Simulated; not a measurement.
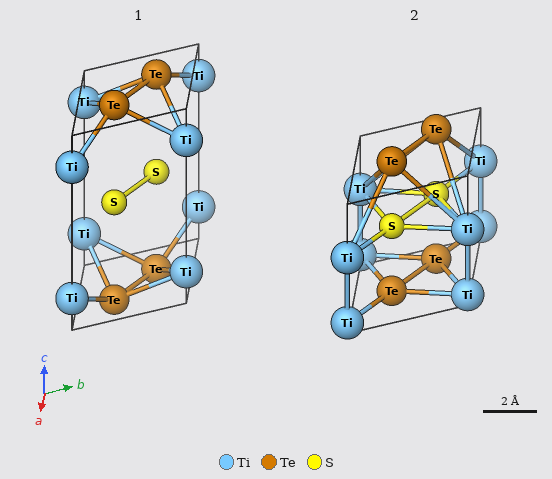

Two geometries of a crystal of TiTeS (a generated structure, set up in P6/mmm) (coarse preliminary run), drawn at one scale. One is the start of a relaxation, the other its converged end. A ball-and-stick model of the cell of the calculation, seen from a free direction.

Method: DFT PBE, scalar-relativistic, plane waves, PAW. Set-up: plane-wave cutoff 420 eV; k-point mesh 6 × 6 × 2; occupations gaussian; smearing width 0.1 eV; collinear spin; cell and atoms relaxed; force threshold 0.04 eV/Å; at most 70 steps.

Which one is relaxed?

Answer. Structure 2 is the relaxed one. A Ti atom moves most relative to the cell: 1.44 Å along −c. Largest moves by element: Ti 1.44 Å, Te 0.47 Å, S 0.47 Å. Cell: a = b 4.760 → 5.010 Å (+5.3 %), c 8.636 → 5.739 Å (−33.5 %). Volume −26.4 %. Some distances before and after: Ti–Ti 5.828 → 2.892 Å, S–Te 4.318 → 2.870 Å, S–Ti 4.005 → 2.893 Å, Te–Ti 3.086 → 4.055 Å. New bonds form: S–Ti (4.01 → 2.89 Å), Ti–Ti (5.83 → 2.89 Å). Bond angles that change, for instance: Ti–Te–Te 152.9° → 179.9°, Ti–Te–Ti 100.9° → 120.0°, Ti–Te–Te 63.6° → 60.0°. The space group (tolerance 0.01 Å) goes from P6/mmm (No. 191) to P6mm (No. 183). The energy falls by 800 meV per atom in 22 accepted moves (24 points after the start). The largest force component goes from 0.57 to 0.029 eV/Å. The pressure goes from −0.33 to −0.04 GPa. The line search rejected the trial step at point 10 of the run. At 1 point the geometry stayed and the basis and grid were re-selected for the new cell (energy shift of 0.2 meV per atom at most each time). The program noted that the starting moments weren't kept. The run may lie on a higher electronic state than the lowest, so the end point isn't shown to be the ground-state structure.

Run time: the PBE cell relaxation behind this (6 atoms in its input) took 15 min of wall time on one thread of Intel Xeon Platinum 8375C (Ice Lake), with a peak memory of 0.55 GiB. Launch command: `dft run input.yaml --threads 1 --pin off --max-ram 2560MiB --backend cpu --events-out ev --progress --plain --runs-dir out`. The host was shared, so the time is rough. The program was a development build.
